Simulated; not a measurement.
System: a slab cut from AcSi₂ (slab content Ac₄Si₈), space group P6/mmm (No. 191) (cell built by us, not taken from a database).

The given structure:
```
CELL_PARAMETERS angstrom
4.21856 0.00000 0.00000
-2.10928 3.65338 0.00000
0.00000 0.00000 4.61096
ATOMIC_POSITIONS crystal
Ac 0.00000 0.00000 0.00000
Si 0.33333 0.66667 0.50000
Si 0.66667 0.33333 0.50000
```

One of the inputs:
```
crystal:
  lattice:
    - [4.2185570283, 0.0, 0.0]
    - [-2.1092785142, 5.8828650484, 0.0]
    - [0.0, 0.0, 25.9767411202]
  atoms:
    - { symbol: Si, position: [0.2821388324, 0.5642776648, 0.2887198192] }
    - { symbol: Si, position: [0.4106941619, 0.8213883238, 0.3622085777] }
    - { symbol: Ac, position: [0.6928329943, 0.3856659885, 0.3805807674] }
    - { symbol: Si, position: [0.9749718266, 0.9499436533, 0.398952957] }
    - { symbol: Si, position: [0.1035271561, 0.2070543123, 0.4724417155] }
    - { symbol: Ac, position: [0.3856659885, 0.771331977, 0.4908139052] }
    - { symbol: Si, position: [0.6678048209, 0.3356096418, 0.5091860948] }
    - { symbol: Si, position: [0.7963601504, 0.5927203008, 0.5826748534] }
    - { symbol: Ac, position: [0.0784989828, 0.1569979655, 0.601047043] }
    - { symbol: Si, position: [0.3606378151, 0.7212756303, 0.6194192326] }
    - { symbol: Si, position: [0.4891931446, 0.9783862893, 0.6929079912] }
    - { symbol: Ac, position: [0.771331977, 0.5426639541, 0.7112801808] }
basis:
  ecutwfc: 600
  ecutrho_ratio: 5
kpoints:
  mp_grid: { grid: [9, 6, 1] }
hamiltonian:
  xc: pbe
scf:
  occupations: { method: gaussian, width: 0.1 }
output:
  forces: true
  eigenvalues: true
  write_density: true
  write_potential: true
  elf: true
  volumetric_format: npy
relax:
  adjacent_minimum: "off"
  f_tol: 0.02
  max_steps: 60
efield:
  axis: 3
  dipole_correction: true
  ramp_width: 0.04
```

Launched with:
```bash
dft run input.yaml --threads 2 --pin off --max-ram 5632MiB --backend cpu --events-out ev --progress --plain --runs-dir out
```

Calculation: spacing and rumpling of the atomic planes of a slab cut from the relaxed bulk cell along the Miller plane (conventional indices), bottom to top, after all atoms relax, plane waves with PAW datasets, Γ-centred k mesh. Level: PBE, no spin polarisation.

```
                               setting             value
space group in which the indices count               191
                        Miller index h                 1
                        Miller index k                 0
                        Miller index l                 1
                             top plane                Ac
                          bottom plane                Si
                                planes                12
                          surface cell            (1, 1)
                 slab thickness as cut           10.98 Å
                                vacuum              15 Å
                          surface area          24.82 Å²
                             surface a           4.219 Å
                             surface b            6.25 Å
                         surface angle           109.7 °
                            slab atoms                12
                           wave cutoff            600 eV
                                k mesh             9×6×1
                           occupations          Gaussian
                        smearing width            0.1 eV
                              boundary  dipole corrected
```

Describe the result: the spacing change of each pair of planes. The cases: 1–2; 2–3; 3–4; 4–5; 5–6; 6–7; 7–8; 8–9; 9–10; 10–11; 11–12.

The least value, −0.204 Å, is that of 1–2, and the largest, 0.040 Å, that of 8–9.

```tsv
pair of planes	spacing change (Å)	spacing to next (Å)	content of the two planes
1–2	-0.204	1.705	Si and Si
2–3	-0.014	0.463	Si and Ac
3–4	0.027	0.504	Ac and Si
4–5	-0.021	1.888	Si and Si
5–6	0.033	0.510	Si and Ac
6–7	-0.087	0.390	Ac and Si
7–8	-0.009	1.900	Si and Si
8–9	0.040	0.517	Si and Ac
9–10	-0.002	0.475	Ac and Si
10–11	-0.059	1.850	Si and Si
11–12	-0.168	0.309	Si and Ac
```

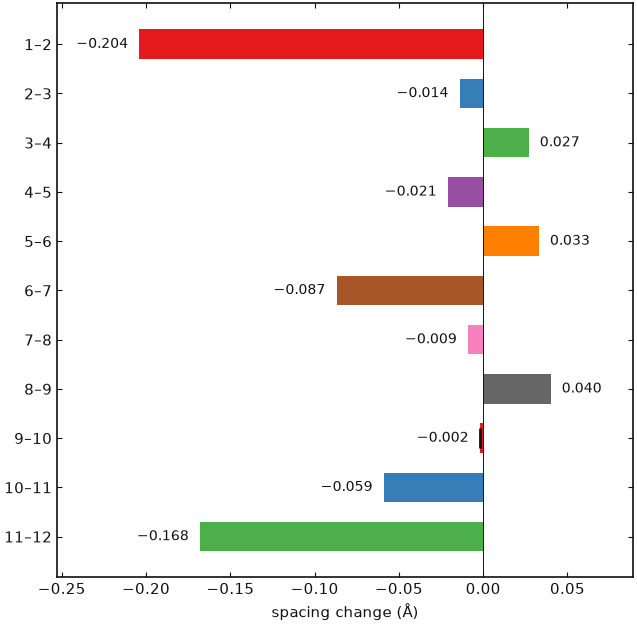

Note: f shell without a Hubbard U; k mesh lowers the symmetry; k mesh lowers the symmetry in the bulk run; no spin-orbit coupling, which matters for these elements; the slab's middle relaxes too; xc potential rough in thin density.

Wall-clock times: PBE fixed-volume relaxation (3 atoms), 25 s; PBE single point (2 runs, 3 to 12 atoms), 29 s to 3.8 min each; PBE relaxation (12 atoms), 18 min. They ran on 2 threads of Arm Neoverse V1. This isn't a like-for-like benchmark. The hosts were shared, so the times are rough. The program was a development build.
